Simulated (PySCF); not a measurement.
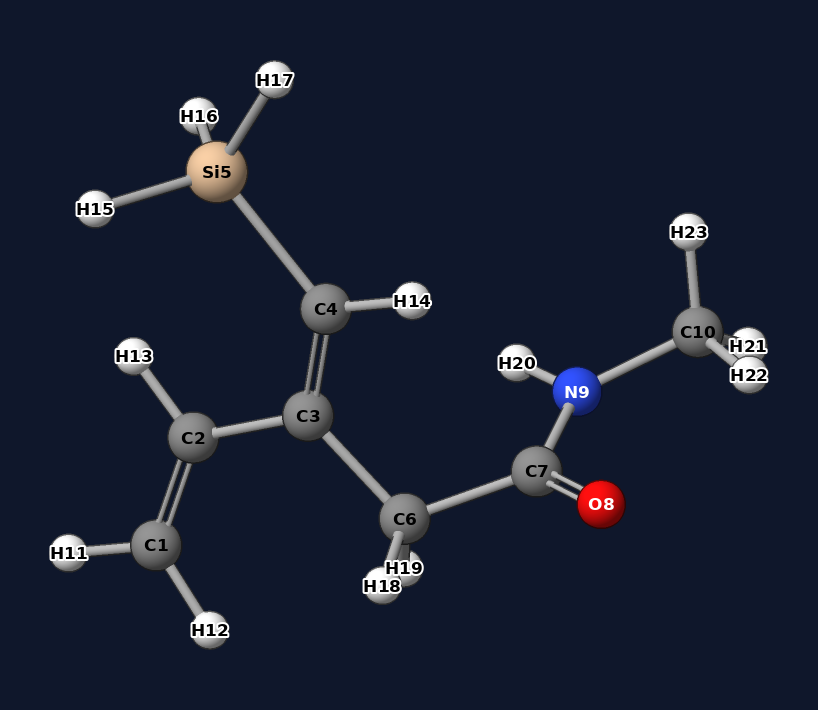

The questions are on isotropic NMR shieldings of the H atoms. Computed geometry: GFN2-xTB optimisation. No frequency run is at hand to confirm it as a minimum. Level of theory: GIAO PBE0/pcSseg-1 NMR shielding, non-relativistic, gas phase (PySCF 2.14.0).

Q: Which H atom is the most shielded (lowest chemical shift)?

A: H23 (29.33 ppm).

Q: Which H atom is the least shielded (highest chemical shift)?

A: H13 (24.82 ppm).

Q: How wide is the range of H shifts?

A: 4.51 ppm.

Give the isotropic NMR shieldings of the H atoms atom by atom.

| atom | σ (ppm) |
| --- | --- |
| H11 | 26.09 |
| H12 | 26.10 |
| H13 | 24.82 |
| H14 | 25.66 |
| H15 | 27.39 |
| H16 | 27.34 |
| H17 | 27.66 |
| H18 | 28.61 |
| H19 | 28.52 |
| H20 | 27.68 |
| H21 | 29.30 |
| H22 | 27.31 |
| H23 | 29.33 |

The geometry is semi-empirical. Around Si such bond lengths and angles can be off by a tenth of an ångström or more and by several degrees, and values that hang on the shape move with them.

The PBE0/pcSseg-1 NMR shielding run behind this (23 atoms in its input) needed 2.2 min (wall time) on one thread of Arm Neoverse N1, with a peak memory of 1.2 GiB. The host was shared with other jobs.
